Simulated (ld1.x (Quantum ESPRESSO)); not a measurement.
**A PAW potential for manganese, from input to tests**

Task: generate the file, and judge it by its errors in other configurations, its logarithmic derivatives, its ghosts and its cutoff.

The numbers are computed with ld1.x (Quantum ESPRESSO) 7.5 (PBEsol, scalar-relativistic, spin-unpolarised reference atom).

**1. Settings**

Typed settings, in words:

* element: manganese (Mn, Z = 25)
* type: PAW
* frozen core: [Ne]
* valence charge: 15
* reference configuration: 3s2 3p6 3d5 4s2 4p0
* partial waves: 3s (bound): rcut 1.15, rcutus 1.30 bohr; 4s (bound): rcut 1.15, rcutus 1.30 bohr; 3p (bound): rcut 1.35, rcutus 1.50 bohr; 4p (bound, empty): rcut 1.35, rcutus 1.50 bohr; 3d (bound): rcut 0.75, rcutus 1.05 bohr; 3d channel at -0.05 Ry: rcut 0.75, rcutus 1.05 bohr
* local potential: all-electron potential smoothed inside 0.85 bohr (lloc = -1)
* core correction: Bessel-smoothed model core, default radius (core density twice the valence density)
* augmentation charge: BESSEL, radius 0.65 bohr

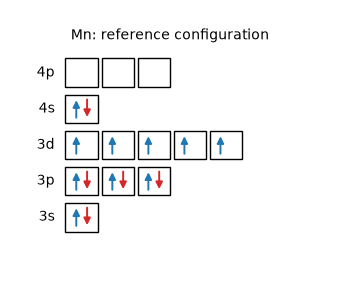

The outer shells as boxes. The arrows follow Hund's rule for the drawing; the calculation itself is spin-unpolarised.

**2. The generation run**

File Mn.in:

```
 &input
   title='Mn', zed=25., rel=1, dft='PBESOL', iswitch=3,
   config='[Ar] 3d5 4s2 4p0',
   nld=3, rlderiv=1.65, eminld=-8.0, emaxld=5.0, deld=0.04
 /
 &inputp
   pseudotype=3, lpaw=.true., tm=.true., lloc=-1, rcloc=0.85,
   nlcc=.true., new_core_ps=.true.,
   which_augfun='BESSEL', rmatch_augfun=0.65,
   file_pseudopw='Mn.UPF', file_wfcaegen='ae.wfc', file_wfcncgen='nc.wfc', file_beta='beta', file_chi='chi', file_wfcusgen='us.wfc'
 /
6
3S  1  0   2.00   0.00  1.15  1.30  0.0
4S  2  0   2.00   0.00  1.15  1.30  0.0
3P  2  1   6.00   0.00  1.35  1.50  0.0
4P  3  1   0.00   0.00  1.35  1.50  0.0
3D  3  2   5.00   0.00  0.75  1.05  0.0
3D  3  2   0.00  -0.05  0.75  1.05  0.0
 &test
   configts(1)='3s2 3p6 3d5 4s2 4p0'
 /
```

Run with:

```
$ ld1.x < Mn.in > Mn.out
```

Output in Mn.out (without the banner and most projector matrices):

```text
     Program LD1 v.7.5
     --------------------------- All-electron run ----------------------------

     Mn
     scalar relativistic calculation

     atomic number is 25.00
     dft =PBESOL   lsd =0 sic =0 latt =0  beta=0.20 tr2=1.0E-14
     Exchange-correlation= PBESOL
                           (   1   4  10   8   0   0   0)
     mesh =1187 r(mesh) = 100.09544 a.u. xmin = -7.00 dx = 0.01250
     1 Ry =  13.60569312 eV, c = 137.03599908

     n l     nl                  e(Ry)          e(Ha)          e(eV)
     1 0     1S 1( 2.00)      -472.0547      -236.0274     -6422.6318
     2 0     2S 1( 2.00)       -54.6174       -27.3087      -743.1073
     2 1     2P 1( 6.00)       -46.2864       -23.1432      -629.7589
     3 0     3S 1( 2.00)        -6.2947        -3.1474       -85.6441
     3 1     3P 1( 6.00)        -4.0044        -2.0022       -54.4824
     3 2     3D 1( 5.00)        -0.4993        -0.2497        -6.7940
     4 0     4S 1( 2.00)        -0.3766        -0.1883        -5.1246
     4 1     4P 1( 0.00)        -0.0990        -0.0495        -1.3473

     final scf error:  8.7E-15 reached in  28 iterations

     Etot =   -2314.330920 Ry,   -1157.165460 Ha,  -31488.076280 eV

     Ekin =    2339.588539 Ry,    1169.794269 Ha,   31831.723693 eV
     Encl =   -5527.166570 Ry,   -2763.583285 Ha,  -75200.932189 eV
     Eh   =     974.781424 Ry,     487.390712 Ha,   13262.576924 eV
     Exc  =    -101.534313 Ry,     -50.767157 Ha,   -1381.444708 eV

     normalization and overlap integrals

     s(1S/1S) =  1.000000  <r> =   0.0609  <r2> =    0.0050  r(max) =   0.0400
     s(2S/2S) =  1.000000  <r> =   0.2797  <r2> =    0.0924  r(max) =   0.2331
     s(2P/2P) =  1.000000  <r> =   0.2473  <r2> =    0.0752  r(max) =   0.1885
     s(3S/3S) =  1.000000  <r> =   0.8522  <r2> =    0.8387  r(max) =   0.7361
     s(3P/3P) =  1.000000  <r> =   0.9048  <r2> =    0.9664  r(max) =   0.7547
     s(3D/3D) =  1.000000  <r> =   1.2237  <r2> =    2.0297  r(max) =   0.7642
     s(4S/4S) =  1.000000  <r> =   3.0808  <r2> =   11.0264  r(max) =   2.5058
     s(4P/4P) =  1.000000  <r> =   4.4782  <r2> =   24.1204  r(max) =   3.3825

     ------------------------ End of All-electron run ------------------------

     --------------------- Generating PAW atomic setup --------------------

      Generating local potential from pseudized AE potential:
      Matching radius rcloc =   0.8500

      Local pseudo, rcloc= 0.845 Estimated cut-off energy=    34.39 Ry

      Computing core charge for nlcc:

       r > 0.42 : true rho core
      Core charge pseudized with two Bessel functions
      Integrated core pseudo-charge :   6.89
      Wfc-us  3S rcutus= 1.292  Estimated cut-off energy=    31.73 Ry
      Wfc-us  4S rcutus= 1.292  Estimated cut-off energy=    63.00 Ry
      Wfc-us  3P rcutus= 1.501  Estimated cut-off energy=    37.43 Ry
      Wfc-us  4P rcutus= 1.501  Estimated cut-off energy=    70.03 Ry
      Wfc-us  3D rcutus= 1.058  Estimated cut-off energy=   101.11 Ry
      Wfc-us  3D rcutus= 1.058  Estimated cut-off energy=   102.64 Ry

     Required augmentation: BESSEL   radius:    0.650000
     Suggested rho cutoff for augmentation: 229.47 Ry

     Estimated PAW energy = -283.543131 Ryd

     The PAW screened D coefficients
    15.88016     5.69205     0.00000     0.00000     0.00000     0.00000
     5.69205     1.94368     0.00000     0.00000     0.00000     0.00000
     0.00000     0.00000    -0.21505     0.95265     0.00000     0.00000
     0.00000     0.00000     0.95265     0.33692     0.00000     0.00000
     0.00000     0.00000     0.00000     0.00000    -0.94789    -0.66441
     0.00000     0.00000     0.00000     0.00000    -0.66441    -0.46460

     The PAW descreened D coefficients (US)
     0.30234    -0.86688     0.00000     0.00000     0.00000     0.00000
    -0.86688    -0.61603     0.00000     0.00000     0.00000     0.00000
     0.00000     0.00000    11.40417    -1.12584     0.00000     0.00000
     0.00000     0.00000    -1.12584    -1.39947     0.00000     0.00000
     0.00000     0.00000     0.00000     0.00000     3.85613     2.83696
     0.00000     0.00000     0.00000     0.00000     2.83696     2.08644

     ------------------- End of pseudopotential generation -------------------

     [... the all-electron block is printed once more ...]


     Computing logarithmic derivative in   1.64855
     Computing logarithmic derivative in   1.64855
     Computing the partial wave expansion
     R is outside the sphere for l=    0 j= 0.00
     R is outside the sphere for l=    0 j= 0.00
     R is outside the sphere for l=    1 j= 0.00
     R is outside the sphere for l=    1 j= 0.00
     R is outside the sphere for l=    2 j= 0.00
     R is outside the sphere for l=    2 j= 0.00

     ---------------------- Testing the pseudopotential ----------------------

     Mn
     scalar relativistic calculation

     atomic number is 25.00   valence charge is 15.00
     dft = SLA  PW   PSX  PSC   lsd =0 sic =0 latt =0  beta=0.20 tr2=1.0E-14
     mesh =1187 r(mesh) = 100.09544 xmin = -7.00 dx = 0.01250

     n l     nl             e AE (Ry)        e PS (Ry)    De AE-PS (Ry)
     1 0     3S   1( 2.00)       -6.29472       -6.29469       -0.00003
     2 1     3P   1( 6.00)       -4.00438       -4.00433       -0.00005
     3 2     3D   1( 5.00)       -0.49935       -0.49932       -0.00003
     2 0     4S   1( 2.00)       -0.37665       -0.37664       -0.00001
     3 1     4P   1( 0.00)       -0.09902       -0.09902       -0.00000

     eps = 4.4E-16  iter =  8

     Etot =   -2314.330920 Ry,   -1157.165460 Ha,  -31488.076280 eV
     Etotps =  -283.543066 Ry,    -141.771533 Ha,   -3857.799937 eV

     Ekin =     237.833439 Ry,     118.916719 Ha,    3235.888782 eV
     Encl =    -594.926980 Ry,    -297.463490 Ha,   -8094.393921 eV
     Ehrt =     175.084934 Ry,      87.542467 Ha,    2382.151883 eV
     Ecxc =    -101.534458 Ry,     -50.767229 Ha,   -1381.446681 eV
     (Ecc =     -32.079154 Ry,     -16.039577 Ha,    -436.459131 eV)

     ---------------------- End of pseudopotential test ----------------------
```

It took 1.5 s on 1 thread, shared host. (Generation and the later configuration tests together.)

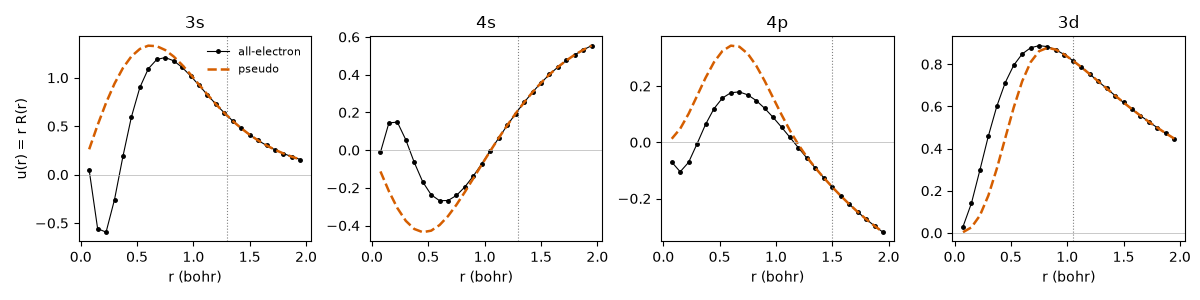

All-electron and pseudo partial waves (3s, 4s, 4p, 3d), with the matching radii dotted. The curves join 26 sampled radii, too few to resolve the innermost nodes.

**3. Configuration tests**

File Mn.test.in:

```
 &input
   title='Mn', zed=25., rel=1, dft='PBESOL', iswitch=2,
   config='[Ar] 3d5 4s2 4p0'
 /
 &test
   file_pseudo='Mn.UPF', nconf=8,
   configts(1)='3s2 3p6 3d5 4s2 4p0',
   configts(2)='3s2 3p6 3d5 4s1 4p0',
   configts(3)='3s2 3p6 3d5 4s0 4p0',
   configts(4)='3s2 3p6 3d4 4s0 4p0',
   configts(5)='3s2 3p6 3d5 4s1.5 4p0',
   configts(6)='3s2 3p6 3d5 4s1 4p1',
   configts(7)='3s2 3p6 3d4 4s2 4p0',
   configts(8)='3s2 3p5 3d5 4s2 4p0'
 /
```

Run with:

```
$ ld1.x < Mn.test.in > Mn.test.out
```

Mn.test.out, the pseudopotential blocks:

```text
     ---------------------- Testing the pseudopotential ----------------------

     Mn
     scalar relativistic calculation

     atomic number is 25.00   valence charge is 15.00
     dft =SLA  PW   PSX  PSC   lsd =0 sic =0 latt =0  beta=0.20 tr2=1.0E-14
     mesh =1187 r(mesh) = 100.09544 xmin = -7.00 dx = 0.01250

     n l     nl             e AE (Ry)        e PS (Ry)    De AE-PS (Ry)
     1 0     3S   1( 2.00)       -6.29472       -6.29469       -0.00003
     2 1     3P   1( 6.00)       -4.00438       -4.00433       -0.00005
     3 2     3D   1( 5.00)       -0.49935       -0.49932       -0.00003
     2 0     4S   1( 2.00)       -0.37665       -0.37664       -0.00001
     3 1     4P   1( 0.00)       -0.09902       -0.09902       -0.00000

     eps = 4.0E-16  iter =  8

     Etot =   -2314.330920 Ry,   -1157.165460 Ha,  -31488.076280 eV
     Etotps =  -283.543066 Ry,    -141.771533 Ha,   -3857.799937 eV

     Ekin =     237.833439 Ry,     118.916719 Ha,    3235.888781 eV
     Encl =    -594.926980 Ry,    -297.463490 Ha,   -8094.393920 eV
     Ehrt =     175.084934 Ry,      87.542467 Ha,    2382.151883 eV
     Ecxc =    -101.534458 Ry,     -50.767229 Ha,   -1381.446681 eV
     (Ecc =     -32.079154 Ry,     -16.039577 Ha,    -436.459131 eV)

     ---------------------- End of pseudopotential test ----------------------

     ---------------------- Testing the pseudopotential ----------------------

     Mn
     [...]
     n l     nl             e AE (Ry)        e PS (Ry)    De AE-PS (Ry)
     1 0     3S   1( 2.00)       -6.89962       -6.89965        0.00003
     2 1     3P   1( 6.00)       -4.61021       -4.61083        0.00062
     3 2     3D   1( 5.00)       -1.09763       -1.09790        0.00027
     2 0     4S   1( 1.00)       -0.87298       -0.87288       -0.00010
     3 1     4P   1( 0.00)       -0.52585       -0.52575       -0.00010

     eps = 7.3E-15  iter = 12

     Etot =   -2313.711153 Ry,   -1156.855577 Ha,  -31479.643927 eV
     Etotps =  -282.923283 Ry,    -141.461642 Ha,   -3849.367367 eV
     dEtot_ae =       0.619766 Ry
     dEtot_ps =       0.619782 Ry,   Delta E=      -0.000016 Ry

     [...]
     ---------------------- End of pseudopotential test ----------------------

     ---------------------- Testing the pseudopotential ----------------------

     Mn
     [...]
     n l     nl             e AE (Ry)        e PS (Ry)    De AE-PS (Ry)
     1 0     3S   1( 2.00)       -7.60106       -7.60118        0.00012
     2 1     3P   1( 6.00)       -5.31193       -5.31344        0.00151
     3 2     3D   1( 5.00)       -1.78459       -1.78529        0.00070
     2 0     4S   1( 0.00)       -1.41309       -1.41284       -0.00025
     3 1     4P   1( 0.00)       -1.00490       -1.00462       -0.00028

     eps = 5.5E-15  iter = 14

     Etot =   -2312.571083 Ry,   -1156.285542 Ha,  -31464.132484 eV
     Etotps =  -281.783278 Ry,    -140.891639 Ha,   -3833.856804 eV
     dEtot_ae =       1.759837 Ry
     dEtot_ps =       1.759788 Ry,   Delta E=       0.000049 Ry

     [...]
     ---------------------- End of pseudopotential test ----------------------

     ---------------------- Testing the pseudopotential ----------------------

     Mn
     [...]
     n l     nl             e AE (Ry)        e PS (Ry)    De AE-PS (Ry)
     1 0     3S   1( 2.00)       -8.93365       -8.93048       -0.00317
     2 1     3P   1( 6.00)       -6.62501       -6.62192       -0.00309
     3 2     3D   1( 4.00)       -3.02539       -3.02262       -0.00277
     2 0     4S   1( 0.00)       -2.19616       -2.19623        0.00008
     3 1     4P   1( 0.00)       -1.70098       -1.70363        0.00265

     eps = 9.4E-15  iter = 15

     Etot =   -2310.183860 Ry,   -1155.091930 Ha,  -31431.652658 eV
     Etotps =  -279.396699 Ry,    -139.698349 Ha,   -3801.385746 eV
     dEtot_ae =       4.147060 Ry
     dEtot_ps =       4.146367 Ry,   Delta E=       0.000693 Ry

     [...]
     ---------------------- End of pseudopotential test ----------------------

     ---------------------- Testing the pseudopotential ----------------------

     Mn
     [...]
     n l     nl             e AE (Ry)        e PS (Ry)    De AE-PS (Ry)
     1 0     3S   1( 2.00)       -6.58356       -6.58356        0.00000
     2 1     3P   1( 6.00)       -4.29372       -4.29397        0.00025
     3 2     3D   1( 5.00)       -0.78570       -0.78581        0.00010
     2 0     4S   1( 1.50)       -0.61733       -0.61729       -0.00004
     3 1     4P   1( 0.00)       -0.30280       -0.30276       -0.00004

     eps = 8.3E-15  iter = 10

     Etot =   -2314.083187 Ry,   -1157.041593 Ha,  -31484.705701 eV
     Etotps =  -283.295321 Ry,    -141.647661 Ha,   -3854.429204 eV
     dEtot_ae =       0.247733 Ry
     dEtot_ps =       0.247744 Ry,   Delta E=      -0.000011 Ry

     [...]
     ---------------------- End of pseudopotential test ----------------------

     ---------------------- Testing the pseudopotential ----------------------

     Mn
     [...]
     n l     nl             e AE (Ry)        e PS (Ry)    De AE-PS (Ry)
     1 0     3S   1( 2.00)       -6.41386       -6.41413        0.00027
     2 1     3P   1( 6.00)       -4.12378       -4.12359       -0.00019
     3 2     3D   1( 5.00)       -0.61356       -0.61353       -0.00003
     2 0     4S   1( 1.00)       -0.44865       -0.44861       -0.00004
     3 1     4P   1( 1.00)       -0.15564       -0.15565        0.00001

     eps = 6.6E-16  iter = 15

     Etot =   -2314.045442 Ry,   -1157.022721 Ha,  -31484.192156 eV
     Etotps =  -283.257589 Ry,    -141.628795 Ha,   -3853.915837 eV
     dEtot_ae =       0.285478 Ry
     dEtot_ps =       0.285476 Ry,   Delta E=       0.000002 Ry

     [...]
     ---------------------- End of pseudopotential test ----------------------

     ---------------------- Testing the pseudopotential ----------------------

     Mn
     [...]
     n l     nl             e AE (Ry)        e PS (Ry)    De AE-PS (Ry)
     1 0     3S   1( 2.00)       -7.36313       -7.36043       -0.00271
     2 1     3P   1( 6.00)       -5.05764       -5.05269       -0.00496
     3 2     3D   1( 4.00)       -1.48828       -1.48484       -0.00344
     2 0     4S   1( 2.00)       -0.99860       -0.99888        0.00028
     3 1     4P   1( 0.00)       -0.61280       -0.61367        0.00086

     eps = 4.7E-15  iter = 16

     Etot =   -2313.359785 Ry,   -1156.679892 Ha,  -31474.863311 eV
     Etotps =  -282.573309 Ry,    -141.286654 Ha,   -3844.605723 eV
     dEtot_ae =       0.971135 Ry
     dEtot_ps =       0.969757 Ry,   Delta E=       0.001378 Ry

     [...]
     ---------------------- End of pseudopotential test ----------------------

     ---------------------- Testing the pseudopotential ----------------------

     Mn
     [...]
     n l     nl             e AE (Ry)        e PS (Ry)    De AE-PS (Ry)
     1 0     3S   1( 2.00)       -7.44341       -7.44270       -0.00072
     2 1     3P   1( 5.00)       -5.13606       -5.12782       -0.00824  !
     3 2     3D   1( 5.00)       -1.55037       -1.54517       -0.00520  !
     2 0     4S   1( 2.00)       -1.00796       -1.00880        0.00084
     3 1     4P   1( 0.00)       -0.61717       -0.61953        0.00236

     eps = 4.4E-15  iter = 18

     Etot =   -2309.783441 Ry,   -1154.891721 Ha,  -31426.204685 eV
     Etotps =  -278.997909 Ry,    -139.498955 Ha,   -3795.959938 eV
     dEtot_ae =       4.547478 Ry
     dEtot_ps =       4.545156 Ry,   Delta E=       0.002322 Ry

     [...]
     ---------------------- End of pseudopotential test ----------------------
```

Energies count from the reference configuration 3s2 3p6 3d5 4s2 4p0; the error is all-electron less pseudo.

```csv
valence configuration,charge,ΔE all-electron (eV),error AE − PS (meV)
3s2 3p6 3d5 4s1 4p0,+1,8.432,-0.2
3s2 3p6 3d5 4s0 4p0,+2,23.944,+0.7
3s2 3p6 3d4 4s0 4p0,+3,56.424,+9.4
3s2 3p6 3d5 4s1.5 4p0,+0.5,3.371,-0.1
3s2 3p6 3d5 4s1 4p1,0,3.884,0.0
3s2 3p6 3d4 4s2 4p0,+1,13.213,+19
3s2 3p5 3d5 4s2 4p0,+1,61.872,+32
```

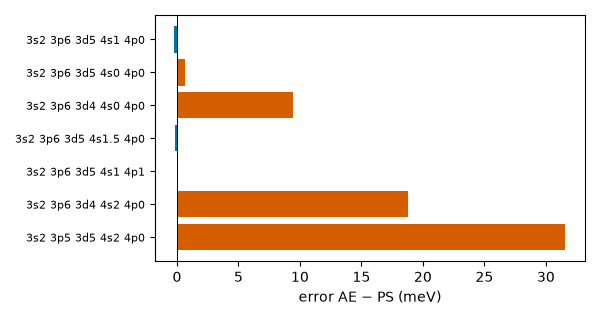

Error of the potential in each test configuration.

**4. Logarithmic derivatives**

Taken from the files of the generation run. The phase is arctan(r·u′/u) with u = r·R, unwrapped, with energies in Ry. A pole is an energy at which the radial function vanishes at the test radius. The pseudo phase is shifted by a multiple of π to meet the all-electron one at the reference energy. Levels narrower than the energy grid can be missing from the poles. Left out: p, where the overlap operator is not positive , so their phases aren't trusted. The last column is the largest difference on the grid between −1 and +1 Ry.

| channel | radius (bohr) | reference (Ry) | poles AE | poles PS | window around the reference with phases within 0.05 rad (Ry) | largest difference near zero (rad) |
| --- | --- | --- | --- | --- | --- | --- |
| s | 1.65 | -0.38 | -5.86 | -5.86 | the whole range | 0.000 |
| d | 1.65 | -0.50 | 0.55 | 0.55 | the whole range | 0.000 |

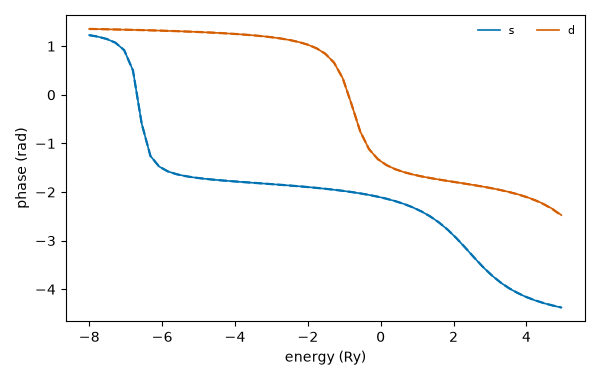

All-electron (solid) and pseudo (dashed) phases against energy.

**5. Cutoff and ghost test in a Bessel basis**

This step uses the generator's waves and projectors in a separate script. Basis: spherical Bessel functions vanishing at 20 bohr, q² up to the cutoff; potential fixed at the reference.

No cutoffs are read. The overlap operator is not positive in p (lowest eigenvalue -0.617), so the test is not defined there. The ghost test is not conclusive.

**6. Outcome**

```
                                                quantity                             value
                                                 cutoffs                    not determined
                                            bound ghosts                    not determined
                            largest test error (AE − PS)  +32 meV, for 3s2 3p5 3d5 4s2 4p0
largest phase difference near zero energy, channels read                         0.000 rad
         lowest eigenvalue of the overlap (Bessel basis)                        -0.617 (p)
```

**Reading.** The overlap operator is not positive definite in p, so a plane-wave run would break down once the basis is large enough. By total energies transferability is fair: the largest error is 32 meV on 61.9 eV, for 3s2 3p5 3d5 4s2 4p0. That test lies far up in energy; among those under 40 eV, nearer to bonding, the largest error is 19 meV. No cutoffs are read. Ghosts could not be judged. Near zero energy the phases of the channels with partial waves that could be evaluated agree within 0.001 rad. These are tests on the free atom; a crystal test is still owed.
